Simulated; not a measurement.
# 5-layer 1T-CaBr2 (AA) in a perpendicular field, part 2 of 3

Wanted: the out-of-plane response of the 5-layer 1T-CaBr2 (AA). A positive field points along +c.

Plane-wave DFT, PBE-D3(BJ), built-in PAW.

So far. Step 2 (Relaxing the slab): The lattice constant a goes from 4.270 to 4.213 Å.

### Step 3. Single point, field 0, start network

A sawtooth potential applies the field, turning back in the middle of the vacuum. With the dipole correction the typed value is the field outside the slab. The induced dipole is small, so the SCF threshold is tight.

The cell differs from the one that the last finished run ended in (c 86.820 → 46.154 Å).

input.yaml reads:

```yaml
crystal:
  lattice:
    - [4.2132122684, 0.0, 0.0]
    - [-2.1066061342, 3.648748856, 0.0]
    - [0.0, 0.0, 46.1536815072]
  atoms:
    - { symbol: Br, position: [0.6666666667, 0.3333333333, 0.1950006956] }
    - { symbol: Ca, position: [0.0, 0.0, 0.2292102046] }
    - { symbol: Br, position: [0.3333333333, 0.6666666667, 0.2632593366] }
    - { symbol: Br, position: [0.6666666667, 0.3333333333, 0.3307043889] }
    - { symbol: Ca, position: [0.0, 0.0, 0.3647079204] }
    - { symbol: Br, position: [0.3333333333, 0.6666666667, 0.3987114648] }
    - { symbol: Br, position: [0.6666666667, 0.3333333333, 0.4659942696] }
    - { symbol: Ca, position: [0.0, 0.0, 0.5] }
    - { symbol: Br, position: [0.3333333333, 0.6666666667, 0.5340057304] }
    - { symbol: Br, position: [0.6666666667, 0.3333333333, 0.6012885352] }
    - { symbol: Ca, position: [0.0, 0.0, 0.6352920796] }
    - { symbol: Br, position: [0.3333333333, 0.6666666667, 0.6692956111] }
    - { symbol: Br, position: [0.6666666667, 0.3333333333, 0.7367406634] }
    - { symbol: Ca, position: [0.0, 0.0, 0.7707897954] }
    - { symbol: Br, position: [0.3333333333, 0.6666666667, 0.8049993044] }
kpoints:
  mp_grid: { grid: [12, 12, 1] }
  band_path:
    path: [[0, 0, 0], [0.5, 0, 0], [0.33333333, 0.33333333, 0], [0, 0, 0]]
    npoints: 16
hamiltonian:
  xc: pbe
  dispersion: d3bj
scf:
  occupations: { method: fermi_dirac, width: 0.02585 }
  convergence: { dr2_threshold: 1.0e-10 }
efield:
  axis: 3
  dipole_correction: true
  ramp_position: 0.97
  ramp_width: 0.06
  amplitude: 0
output:
  dos: { projected: true, e_range: [-6, 5] }
  write_potential: true
  write_density: true
  volumetric_format: npy
  elf: true
```

Command:

```
$ dft run input.yaml --threads 4 --pin off --max-ram 16384MiB --backend cpu --events-out ev --progress --plain --runs-dir out
```

Numbers of over 12 decimals in the logs are rounded to 6 here.

The program printed:

```text
[...]
Crystal: 15 atoms, lattice volume = 709.518 Å³
Basis set: ecut = 420 eV, 13757 PW (Γ)
Bands: 75, of which v1, the nominal top of the filled ones, is band 60 counted from 1 (59 counted from 0)
Symmetry: 6 space group operations
k-points: 19 of 144 (time reversal used)
[...]
SCF iter   1: F=—  HF=-36950.387821 eV  |F-HF|=—  |Δ(HF+E_count)|=         —  Δρ=4.04e-4  dr2=2.53e-3  ethr=1.77e-3  p=0.000 e·Å  D=9.61e-14 V/Å  ΔV_dip=-0.00 eV  dr2_dipole=5.52e-8  V_vac-E_F(+/−)=4.99/4.99 eV  ⟨swp⟩=19.2  Hψ=10653  notcnv=0  defer=14
efield: sawtooth ramp at fractional position 0.9700 (set: `efield.ramp_position`, or a place that a band, a saddle search or an elastic batch's reference lends), width 0.0600; the density the first Hamiltonian is built on has a dipole p = 0.000 e·Å; the dipole correction subtracts the counter field D = 9.61e-14 V/Å, which shifts the + side's vacuum level by -0.00 eV against the − side's; the planar-averaged density in the ramp window peaks in size at 9.9e-6 e/Å³
[...]
SCF iter   2: F=—  HF=-36950.393512 eV  |F-HF|=—  |Δ(HF+E_count)|=   5.69e-3  Δρ=3.02e-4  dr2=1.35e-3  ethr=2.11e-6  p=0.000 e·Å  D=3.32e-5 V/Å  ΔV_dip=-0.00 eV  dr2_dipole=2.63e-8  V_vac-E_F(+/−)=4.99/4.99 eV  ⟨swp⟩=2.9  Hψ=3273  notcnv=0  defer=118
[...]
SCF iter  10: F=-36950.392959 eV  HF=-36950.392959 eV  |F-HF|=2.18e-11  |Δ(HF+E_count)|=  1.46e-11  Δρ=2.04e-8  dr2=4.16e-12  ethr=1.00e-12  p=-0.000 e·Å  D=-1.74e-8 V/Å  ΔV_dip=0.00 eV  dr2_dipole=1.51e-14  V_vac-E_F(+/−)=5.00/5.00 eV  ⟨swp⟩=15.3  Hψ=5736  notcnv=0
SCF 1 converged in 10 iterations: F = -36950.392959 eV  dr2 = 4.16e-12
[...]
NSCF: frozen V_eff on 49 k-points
efield: sawtooth ramp at fractional position 0.9700 (kept from the solve that this one continues, or follows in the run), width 0.0600; the density the first Hamiltonian is built on has a dipole p = -0.000 e·Å; the dipole correction subtracts the counter field D = -1.74e-8 V/Å, which shifts the + side's vacuum level by +0.00 eV against the − side's; the planar-averaged density in the ramp window peaks in size at 1.2e-7 e/Å³
[...]
SCF converged after 10 iterations
Free energy (F): -36950.392959 eV
[...]
Internal energy: -36950.392959 eV  (E = F + TS)
E sigma→0 (E₀):  -36950.392959 eV
Fermi energy:    1.512301 eV
Dipole field:    D = 0.000000 V/Å  (p = 0.000000 e·Å, saw-weighted, corrected)
Work function:   Φ+ = 5.0034 eV   Φ− = 5.0034 eV
Levels:          The Fermi level and band energies are counted from a zero that moves with the ramp; work functions are not
[...]
--- Band table (eV; the first three rows and the last of 19) ---
  k-point 0: bands = [... 56 lower, -1.0461, -1.0461, -0.9274, -0.7367, 4.0562, 4.1934, 4.3838, 4.5349, ... 11 higher]
  k-point 1: bands = [... 56 lower, -1.0775, -1.0482, -0.8851, -0.7515, 4.2696, 4.3749, 4.4866, 4.5376, ... 11 higher]
  k-point 2: bands = [... 56 lower, -1.1570, -1.0248, -0.9123, -0.8327, 4.3009, 4.3317, 4.3739, 4.4173, ... 11 higher]
  k-point 18: bands = [... 56 lower, -1.4822, -1.4822, -1.4096, -1.4096, 4.8095, 4.8741, 4.9598, 5.0424, ... 11 higher]
```

Wall time 96 s (4 threads of Arm Neoverse V1, shared host); peak memory 2.6 GiB.

In the SCF lines HF is the Harris–Foulkes energy and dr2 the Hartree energy of the density residual, in eV; the loop may stop once dr2 is under the threshold and the program's other checks hold. Hψ counts applications of the Hamiltonian.

This step gave:

```
dipole along the normal            : 2.76e-7 e·Å
gap along the path                 : 4.499 eV
smallest direct gap along the path : 4.793 eV
ionisation energy, upper face      : 7.252 eV
electron affinity, upper face      : 2.754 eV
gap, the smaller of path and mesh  : 4.499 eV
```

The electron's electrostatic potential energy less the Fermi level oscillates, so the rows of the table below give means over windows of 6.2 Å about each position, cut where the curve ends. Its maxima inside the range that stand out by 2 % of the span (Å: eV): 10.5: -5.13, 13.7: 0.958, 16.9: -5.18, 19.9: 0.919, 23.1: -5.18, 26.2: 0.919, 29.3: -5.18, 32.5: 0.958, 35.6: -5.13. Its minima: 10.0: -5.48, 11.2: -5.52, 16.2: -5.53, 17.5: -5.52, 22.4: -5.52, 23.8: -5.52, 28.7: -5.52, 30.0: -5.53, 34.9: -5.52, 36.2: -5.48.

Running mean over a fixed 2.7 Å (it still follows the layers) of the planar mean; the ramp of the sawtooth is left out. Table of electron's electrostatic potential energy less the Fermi level by z; means over each step:

| z (Å) | electron's electrostatic potential energy less the Fermi level (eV) |
| --- | --- |
| 6.71 | 2.39 |
| 12.91 | -2.71 |
| 19.11 | -2.73 |
| 25.31 | -2.73 |
| 31.51 | -2.72 |
| 37.71 | -0.506 |

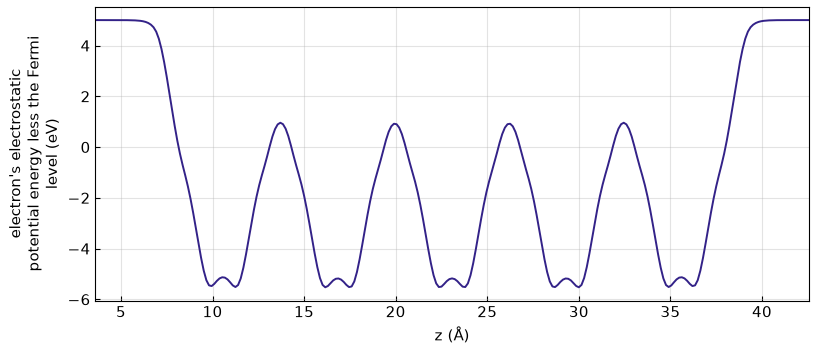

Electron's electrostatic potential energy less the Fermi level against z.

The density of states has structure finer than the step of the table below, so its rows give means over 0.5 eV, whole bins alone (the curve runs from -6 to 2.85 eV). Peaks (eV: height): -4.21: 51.5, -3.99: 49.5, -3.57: 44.0, -3.41: 59.6, -3.33: 66.5, -3.22: 42.1, -3.11: 46.1.

Density of states against energy, zero at the Fermi level of the run, which the smearing sets inside the gap; means over each step:

| energy (eV) | density of states (states/eV a cell) |
| --- | --- |
| -5.0 | 0 |
| -4.5 | 18.9 |
| -4.0 | 20.5 |
| -3.5 | 34.9 |
| -3.0 | 35.9 |
| -2.5 | 9.79 |
| -2.0 | 0.0205 |
| -1.5 | 0 |
| -1.0 | 0 |
| -0.5 | 0 |
| 0.0 | 0 |
| 0.5 | 0 |
| 1.0 | 0 |
| 1.5 | 0 |
| 2.0 | 0.00680 |
| 2.5 | 8.11 |

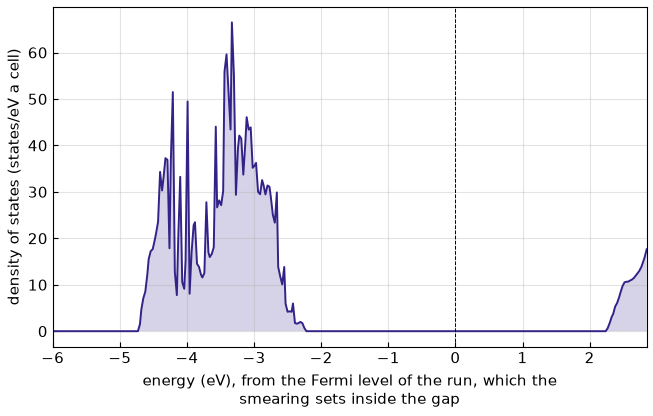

Density of states, plotted against energy.

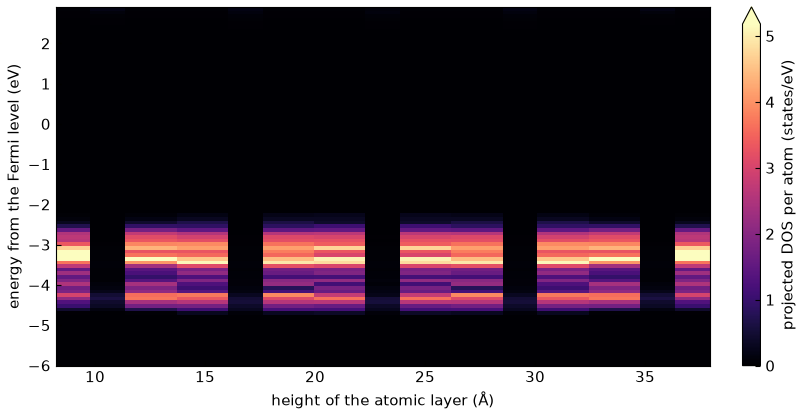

Projected DOS per atom over height of the atomic layer and energy from the Fermi level. Layers: Br Ca Br Br Ca Br Br Ca Br Br Ca Br Br Ca Br from below.

Electronic bands along the path, in eV, zero at the Fermi level of the run, which the smearing sets inside the gap:

| point | band 57 | band 58 | band 59 | band 60 | band 61 | band 62 | band 63 | band 64 |
| --- | --- | --- | --- | --- | --- | --- | --- | --- |
| Γ | -2.56 | -2.56 | -2.44 | -2.25 | 2.54 | 2.68 | 2.87 | 3.02 |
| M | -3.05 | -2.96 | -2.86 | -2.80 | 2.25 | 2.29 | 2.35 | 2.41 |
| K | -2.99 | -2.99 | -2.92 | -2.92 | 3.30 | 3.36 | 3.45 | 3.53 |
| Γ | -2.56 | -2.56 | -2.44 | -2.25 | 2.54 | 2.68 | 2.87 | 3.02 |

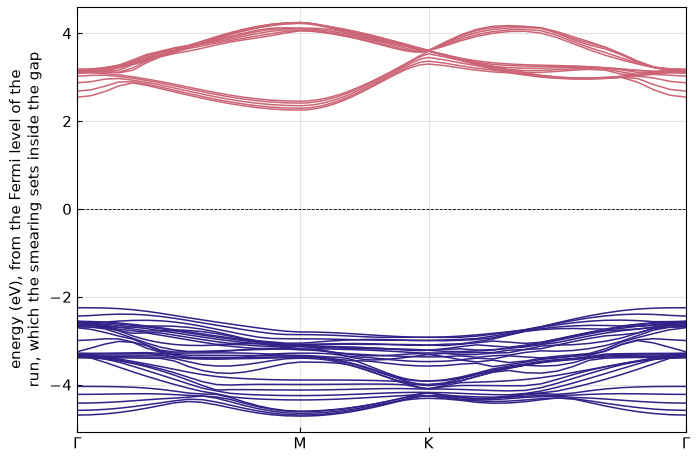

Electronic bands along the path; lines of filled and empty bands in two colours.

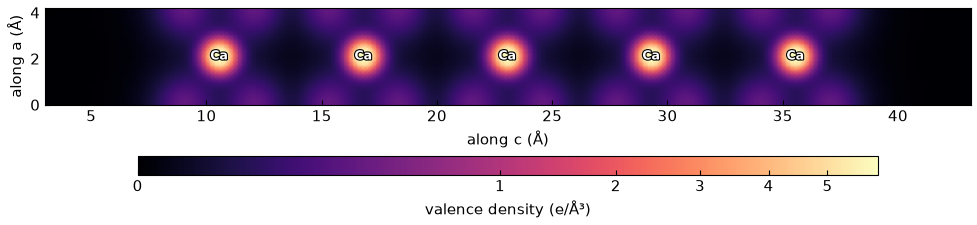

Valence density in the ca plane at fractional y = 0.000, with atoms of Ca within 0.2 Å of it. It is the smooth field of the valence electrons, not physical close to the nuclei. The map starts off the cell's origin, so that atoms lie inside it. The colour scale is stretched toward low values. The far vacuum is left out of the map.

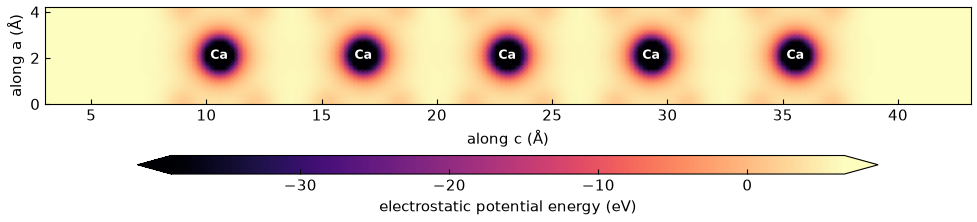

Electrostatic potential energy in the ca plane at fractional y = 0.000, with atoms of Ca within 0.2 Å of it. With pseudopotentials it is smooth inside the atoms' cores, unlike the true potential. The map starts off the cell's origin, so that atoms lie inside it. The far vacuum is left out of the map.

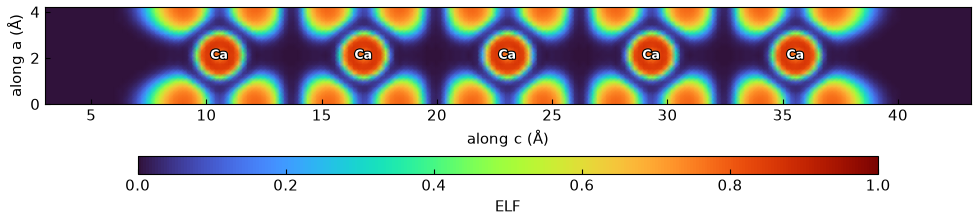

ELF in the ca plane at fractional y = 0.000, with atoms of Ca within 0.2 Å of it. It is the smooth field of the valence electrons, not physical close to the nuclei. The map starts off the cell's origin, so that atoms lie inside it. The far vacuum is left out of the map.

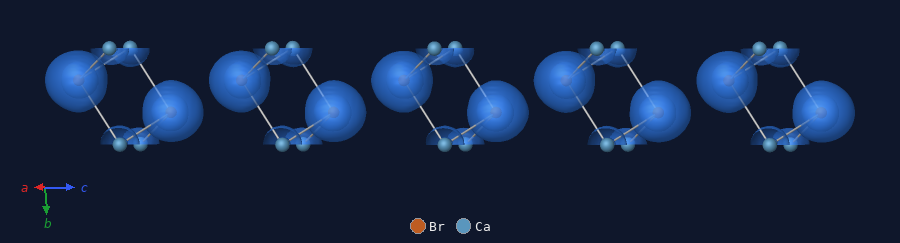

Surface of ELF = 0.82.

The gap is 4.50 eV, with the valence edge 7.25 eV and the conduction edge 2.75 eV under the upper vacuum level.

### Step 4. Atoms held, field 0.1 V/Å

input.yaml: that of step 3 with these lines changed.

```diff
@@ -37,5 +37,4 @@
   ramp_width: 0.06
-  amplitude: 0
+  amplitude: 0.1
 output:
-  dos: { projected: true, e_range: [-6, 5] }
   write_potential: true
@@ -43,2 +42 @@
   volumetric_format: npy
-  elf: true
```

The program printed:

```text
[...]
Crystal: 15 atoms, lattice volume = 709.518 Å³
Basis set: ecut = 420 eV, 13757 PW (Γ)
Bands: 75, of which v1, the nominal top of the filled ones, is band 60 counted from 1 (59 counted from 0)
Symmetry: 6 space group operations
k-points: 19 of 144 (time reversal used)
[...]
k-point 0: bands = [... 56 lower, -0.8986, -0.6633, -0.6633, -0.5609, 3.8038, 4.1418, 4.2488, 4.2488, ... 11 higher]
  k-point 1: bands = [... 56 lower, -0.8472, -0.8009, -0.6999, -0.5486, 3.9935, 4.1879, 4.2997, 4.3239, ... 11 higher]
  k-point 2: bands = [... 56 lower, -1.0081, -0.8202, -0.7973, -0.5861, 3.9569, 4.1612, 4.3685, 4.5255, ... 11 higher]
  k-point 18: bands = [... 56 lower, -1.4068, -1.3481, -1.1549, -1.1186, 4.5195, 4.6998, 4.7034, 4.7410, ... 11 higher]
[key lines of the parts left out:]
SCF converged after 11 iterations
Free energy (F): -36950.401858 eV
Fermi energy:    1.457998 eV
Dipole field:    D = 0.045392 V/Å  (p = 0.177984 e·Å, saw-weighted, corrected)
```

The job ended after 1.7 min (4 threads; peak memory 2.2 GiB).

The dipole is 0.178 e·Å, and the gap 3.989 eV.

### Step 5. Atoms held, field -0.1 V/Å

input.yaml: that of step 4 with these lines changed.

```diff
@@ -37,3 +37,3 @@
   ramp_width: 0.06
-  amplitude: 0.1
+  amplitude: -0.1
 output:
```

The program printed:

```text
[...]
Crystal: 15 atoms, lattice volume = 709.518 Å³
Basis set: ecut = 420 eV, 13757 PW (Γ)
Bands: 75, of which v1, the nominal top of the filled ones, is band 60 counted from 1 (59 counted from 0)
Symmetry: 6 space group operations
k-points: 19 of 144 (time reversal used)
[...]
k-point 0: bands = [... 56 lower, -0.8986, -0.6633, -0.6633, -0.5609, 3.8038, 4.1418, 4.2488, 4.2488, ... 11 higher]
  k-point 1: bands = [... 56 lower, -0.8472, -0.8009, -0.6999, -0.5486, 3.9935, 4.1879, 4.2997, 4.3239, ... 11 higher]
  k-point 2: bands = [... 56 lower, -1.0081, -0.8202, -0.7973, -0.5861, 3.9569, 4.1612, 4.3685, 4.5255, ... 11 higher]
  k-point 18: bands = [... 56 lower, -1.4068, -1.3481, -1.1549, -1.1186, 4.5195, 4.6998, 4.7034, 4.7410, ... 11 higher]
[key lines of the parts left out:]
SCF converged after 11 iterations
Free energy (F): -36950.401858 eV
Fermi energy:    1.457998 eV
Dipole field:    D = -0.045392 V/Å  (p = -0.177985 e·Å, saw-weighted, corrected)
```

The job ended after 1.7 min (4 threads; peak memory 2.2 GiB).

The dipole is -0.178 e·Å, and the gap 3.989 eV.

### Step 6. Atoms held, field 0.2 V/Å

input.yaml: that of step 5 with these lines changed.

```diff
@@ -37,3 +37,3 @@
   ramp_width: 0.06
-  amplitude: -0.1
+  amplitude: 0.2
 output:
```

The program printed:

```text
[...]
Crystal: 15 atoms, lattice volume = 709.518 Å³
Basis set: ecut = 420 eV, 13757 PW (Γ)
Bands: 75, of which v1, the nominal top of the filled ones, is band 60 counted from 1 (59 counted from 0)
Symmetry: 6 space group operations
k-points: 19 of 144 (time reversal used)
[...]
k-point 0: bands = [... 56 lower, -0.6854, -0.2430, -0.2430, -0.2376, 3.4110, 3.8331, 3.8331, 3.9316, ... 11 higher]
  k-point 1: bands = [... 56 lower, -0.6648, -0.3948, -0.2798, -0.2049, 3.5878, 3.7873, 3.9081, 4.0525, ... 11 higher]
  k-point 2: bands = [... 56 lower, -0.7678, -0.5771, -0.3773, -0.2153, 3.5439, 3.9491, 4.1095, 4.1594, ... 11 higher]
  k-point 18: bands = [... 56 lower, -1.0941, -1.0054, -0.7934, -0.7028, 4.1194, 4.2832, 4.2876, 4.5323, ... 11 higher]
[key lines of the parts left out:]
SCF converged after 11 iterations
Free energy (F): -36950.428556 eV
Fermi energy:    1.432717 eV
Dipole field:    D = 0.090793 V/Å  (p = 0.356004 e·Å, saw-weighted, corrected)
```

Wall time 1.7 min (4 threads); peak memory 2.2 GiB.

The dipole is 0.356 e·Å, and the gap 3.233 eV.

(Part 2 of 3 ends here.)

[Logs are printed without paths, hosts, clocks, repeated set-up lines and the standing remarks that a program may print on its own settings, such as how far it seeks lower states.]

[Hosts, paths, dates, database ids (printed as entryN), source tags and the programs' standing remarks are cut or masked in the printed files.]

[Maps of the electrostatic potential energy from the program leave out the sawtooth potential of an applied field or a dipole correction, so their vacuum need not be flat; planar profiles and work functions include it.]
